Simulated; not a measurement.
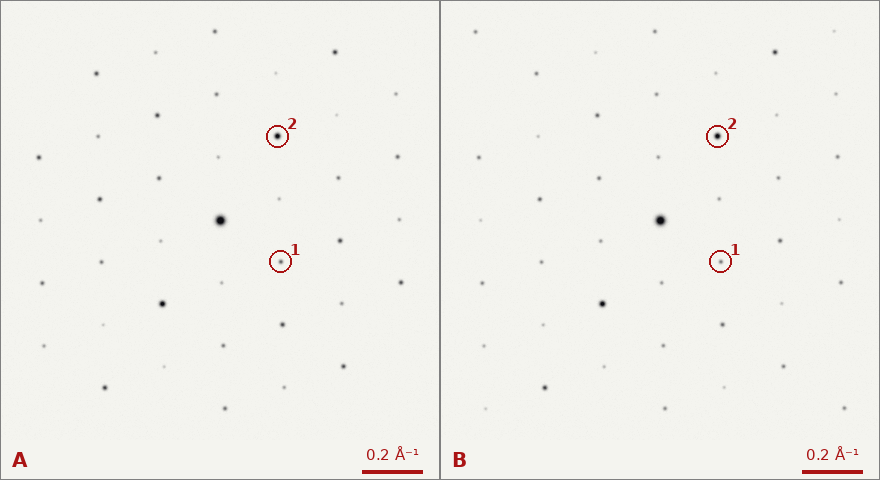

Kinematic electron diffraction patterns (200 kV, B = 0.5 Å², same scale) along [111] of the run's own cell, for the start and the end of one relaxation of K4AlSb2 with DFT, PAW plane waves, r2scan. k mesh 6×6×6. The start is a generated model structure, and the relaxation ends in the nearest stationary point of its symmetry, not necessarily the ground state. Spot 1 is -1 -1 2 and spot 2 is 1 -1 0 in both.

Start structure:

```
Al K Sb
1.0
     2.93358    5.08111    0.00000
    -2.93358    5.08111    0.00000
     0.00000   -3.38740    8.88228
Al K Sb
1 4 2
Direct
  0.00000 0.00000 0.00000
  0.37615 0.37615 0.12845
  0.62385 0.62385 0.87155
  0.20833 0.20833 0.62499
  0.79167 0.79167 0.37501
  0.07985 0.07985 0.23955
  0.92015 0.92015 0.76045
```

**Which pattern belongs to the start structure, and which to the relaxed one?**

B is the start: its cell gives d(1) = 4.040 Å, d(2) = 2.934 Å and an angle of 90.0°. The spot positions hardly differ, so the intensities decide: those computed from the start structure match B, and A is the relaxed structure.

**Name reflections whose intensity changes strongly on relaxation.**

1 2 -3 goes from 9.9 to 20 % of the strongest spot.

**Summarise the relaxation behind the change.**

The cell was held fixed; with the mean shift removed, the atoms moved by up to 0.37 Å relative to the cell; the space group stayed R-3m (No. 166); the free energy fell by 300 meV an atom.

Run time: the run behind this (7 atoms in its input) took 3.9 min of wall time on 2 threads of Arm Neoverse V1, with a peak memory of 1.4 GiB. Launch command: `dft run input.yaml --threads 2 --pin off --max-ram 2560MiB --backend cpu --events-out ev --progress --plain --runs-dir out`. The host was shared with other jobs. The program was a development build.
